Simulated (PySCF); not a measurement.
# One shape, several levels: singlet SiH3S+

Wanted: a comparison of 6 runs (M06-2X/STO-3G, BCCD(T)/STO-3G, CCSDT(Q)/STO-3G, CCSDTQ/STO-3G, NEVPT2(2,2)/STO-3G, CCSD(T)/STO-3G) of singlet SiH3S+. 

The results are computed with PySCF 2.14.0.

6 further runs of the same task are left out: 6 set aside as unsound or not needed.

## (1) The molecule

SiH3S+ has 5 atoms, charge +1, and is taken as a singlet. As SMILES of the parent species, `[SiH2]S`. The coordinates come from a PBE0-D4/def2-TZVP relaxation. This is one conformer, not always the lowest. That shape belongs to the parent species and isn't relaxed for this state.

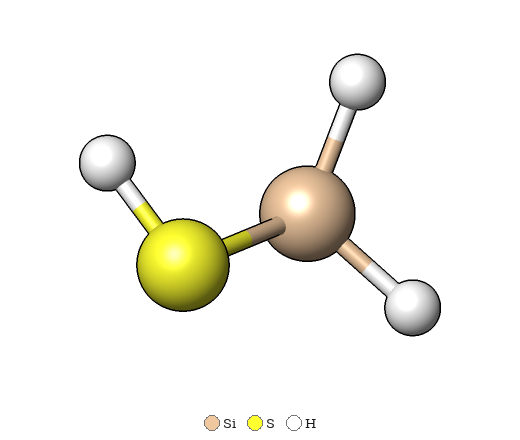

The structure, seen from a chosen angle (silicon light orange, sulfur yellow, hydrogen white).

## (2) A single-point energy at M06-2X/STO-3G (run 1)

Contents of run.py:

```python
from pyscf import gto, dft

mol = gto.M(
    atom='''
Si  -0.096300  -0.694000  -0.309300
S    0.273100   1.406000  -0.294500
H   -0.094500  -1.256800   1.073000
H   -1.440300  -0.843200  -0.929900
H    1.407800   1.314300   0.419300
''',
    basis='sto-3g',
    charge=1,
    verbose=4,
    max_memory=1860,
)

calc0 = dft.RKS(mol, xc='m06-2x')
calc0.conv_tol = 1e-10
calc0.grids.level = 5
calc0.kernel()
if not calc0.converged:
    calc0 = calc0.newton().run(calc0.mo_coeff, calc0.mo_occ)

e_tot = calc0.e_tot
print('E = %.10f Eh' % e_tot)
```

Launch:

```bash
OMP_NUM_THREADS=1 python run.py
```

The program printed:

```text
PySCF version 2.14.0

[... 72 lines left out ...]
converged SCF energy = -681.467773347152
E = -681.4677733472 Eh
```

It took 3.9 s on 1 thread of Arm Neoverse V2, shared host; peak memory 0.2 GiB.

## (3) The energy at BCCD(T)/STO-3G (run 2)

Contents of job.py:

```python
from pyscf import gto, cc
from pyscf.cc.bccd import bccd_kernel_

mol = gto.M(
    atom='''
Si    -0.096300    -0.694000    -0.309300
S      0.273100     1.406000    -0.294500
H     -0.094500    -1.256800     1.073000
H     -1.440300    -0.843200    -0.929900
H      1.407800     1.314300     0.419300
''',
    spin=0,
    basis='sto-3g',
    verbose=3,
    charge=1,
    max_memory=1860,
)

mf = mol.RHF()
mf.conv_tol = 1e-10
mf.kernel()
if not mf.converged:
    mf = mf.newton().run(mf.mo_coeff, mf.mo_occ)

mycc = cc.CCSD(mf, frozen=10).run()
mycc = bccd_kernel_(mycc, diis=True)
e_t = mycc.ccsd_t()
etot = mycc.e_tot + e_t
print('E = %.10f Eh' % etot)
```

Launch:

```bash
OMP_NUM_THREADS=1 python job.py
```

The program printed:

```text
converged SCF energy = -680.278970333669
E(CCSD) = -680.3957646906332  E_corr = -0.1167943569639767
BCCD loop starts.

[... 24 lines left out ...]
CCSD converged
[... 27 lines left out ...]
CCSD converged
[... 26 lines left out ...]
CCSD converged
[... 22 lines left out ...]
CCSD converged
[... 3 lines left out ...]
E = -680.3999743008 Eh
```

Wall time 0.92 s (1 thread of Arm Neoverse V2, shared host); peak memory 0.12 GiB.

Runs 3 to 4 aren't shown in full; the table further down has their settings and results.

## (4) A single-point energy at NEVPT2(2,2)/STO-3G (run 5)

Contents of input.py:

```python
import numpy
from pyscf import gto, scf, mp, mcscf, mrpt

mol = gto.M(
    atom='''
Si    -0.181981    -1.311470    -0.584492
S      0.516084     2.656955    -0.556524
H     -0.178579    -2.375008     2.027676
H     -2.721773    -1.593417    -1.757256
H      2.660356     2.483667     0.792362
''',
    unit='bohr',
    basis='sto-3g',
    charge=1,
    max_memory=1860,
    verbose=4,
)

hf = mol.RHF()
hf.conv_tol = 1e-10
hf.kernel()
if not hf.converged:
    hf = hf.newton().run(hf.mo_coeff, hf.mo_occ)

pt = mp.MP2(scf.addons.convert_to_uhf(hf)).run()
noons, natorbs = mcscf.addons.make_natural_orbitals(pt)
print('natural occupations', numpy.round(noons[:40], 4))
cas = mcscf.CASSCF(hf, 2, 2)
cas.fix_spin_(ss=0.0)
cas.natorb = True
cas.kernel(natorbs)
e_pt2 = mrpt.NEVPT(cas).kernel()
energy = cas.e_tot + e_pt2
print('E(%s) = %.9f' % ('NEVPT2', energy))
```

Launch:

```bash
OMP_NUM_THREADS=1 python input.py
```

The program printed:

```text
PySCF version 2.14.0

[... 61 lines left out ...]
converged SCF energy = -680.278970347009
[... 33 lines left out ...]
sorting_mo_energy = False
[... 24 lines left out ...]
1-step CASSCF converged in   5 macro ( 46 JK  17 micro) steps
[... 2 lines left out ...]
Natural orbital (expansion on meta-Lowdin AOs) in CAS space
[... 9 lines left out ...]
CASSCF energy = -680.310735468132
[... 2 lines left out ...]
******** <class 'pyscf.mrpt.nevpt2.NEVPT'> ********
NEVPT2 (1e+1e, 2o), ncore = 15, nvir = 4
root = 0
Natural occ [1.81954979 0.18045021]
Natural orbital (expansion on meta-Lowdin AOs) in CAS space
               #1        #2
0 Si 1s          0.00033   0.00054
0 Si 2s          0.00265  -0.00066
0 Si 3s          0.36213   0.34851
[... 17 lines of this table left out ...]
4 H 1s          -0.00344  -0.02969
<CAS-nat-orb|mo-hf>  16     15      -0.50031390
<CAS-nat-orb|mo-hf>  16     16      -0.82730266
<CAS-nat-orb|mo-hf>  17     17       0.95613135
Sr    (-1)',   E = -0.00000000037101
Si    (+1)',   E = -0.00000000415104
Sijrs (0)  ,   E = -0.04385997298600
Sijr  (+1) ,   E = -0.00467423668453
Srsi  (-1) ,   E = -0.00187748690031
Srs   (-2) ,   E = -0.00017931622288
Sij   (+2) ,   E = -0.00083461229477
Sir   (0)' ,   E = -0.01336681462273
Nevpt2 Energy = -0.064792444233266
E(NEVPT2) = -680.375527912
```

Run time: 0.82 s. Hardware: 1 thread of Arm Neoverse V2, shared host; peak memory 0.12 GiB.

## (5) The energy at CCSD(T)/STO-3G (run 6)

Contents of input.py:

```python
from pyscf import gto, cc

mol = gto.M(
    atom=[
    ('Si', (-0.096300, -0.694000, -0.309300)),
    ('S', (0.273100, 1.406000, -0.294500)),
    ('H', (-0.094500, -1.256800, 1.073000)),
    ('H', (-1.440300, -0.843200, -0.929900)),
    ('H', (1.407800, 1.314300, 0.419300)),
],
    basis='sto-3g',
    max_memory=1860,
    charge=1,
    verbose=4,
)

myscf = mol.RHF()
myscf.conv_tol = 1e-10
myscf.kernel()
if not myscf.converged:
    myscf = myscf.newton().run(myscf.mo_coeff, myscf.mo_occ)

mycc = cc.CCSD(myscf, frozen=10)
mycc.kernel()
e_t = mycc.ccsd_t()
e_tot = mycc.e_tot + e_t
print('E(%s) = %.9f' % ('CCSD(T)', e_tot))
```

Launch:

```bash
OMP_NUM_THREADS=1 python input.py
```

The program printed:

```text
PySCF version 2.14.0

[... 61 lines left out ...]
converged SCF energy = -680.278970333669
[... 12 lines left out ...]
Init t2, MP2 energy = -680.360353443597  E_corr(MP2) -0.0813831099277383
[... 13 lines left out ...]
CCSD converged
[... 2 lines left out ...]
E(CCSD(T)) = -680.401202140
```

Wall time 0.68 s (1 thread of Arm Neoverse V2, shared host); peak memory 0.12 GiB.

## (6) All runs side by side

| run | level | integration grid | frozen core orbitals | energy (Eh) | HOMO energy (eV) | LUMO energy (eV) | HOMO–LUMO gap (eV) | wall time |
| --- | --- | --- | --- | --- | --- | --- | --- | --- |
| 1 | M06-2X/STO-3G | 5 | – | -681.467773 | -13.47 | -7.50 | 5.97 | 3.9 s |
| 2 | BCCD(T)/STO-3G | – | 10 | -680.399974 | – | – | – | 0.92 s |
| 3 | CCSDT(Q)/STO-3G | – | 10 | -680.401952 | -14.77 | -4.65 | 10.13 | 1 s |
| 4 | CCSDTQ/STO-3G | – | 10 | -680.401789 | -14.77 | -4.65 | 10.13 | 12 s |
| 5 | NEVPT2(2,2)/STO-3G | – | – | -680.375528 | -14.77 | -4.65 | 10.13 | 0.82 s |
| 6 | CCSD(T)/STO-3G | – | 10 | -680.401202 | -14.77 | -4.65 | 10.13 | 0.68 s |

## (7) Results

| quantity | value |
| --- | --- |
| run 6: total energy | -680.40120 Eh |
| run 6: HOMO energy (Hartree–Fock orbitals) | -14.77 eV |
| run 6: LUMO energy (Hartree–Fock orbitals) | -4.65 eV |
| run 6: HOMO–LUMO gap (Hartree–Fock orbitals) | 10.13 eV |
| run 6: correlation energy (10 core orbitals frozen) | -122.2 mEh |
| run 6: (T) correction | -5.44 mEh |
| run 6: T1 diagnostic | 0.059 |

What this shows: In run 6 the T1 diagnostic is large, so a single reference may not serve. In runs 1, 2, 3, 4, 5, 6 the basis is minimal, so the values are rough. All runs together took 20 s, the longest 12 s.
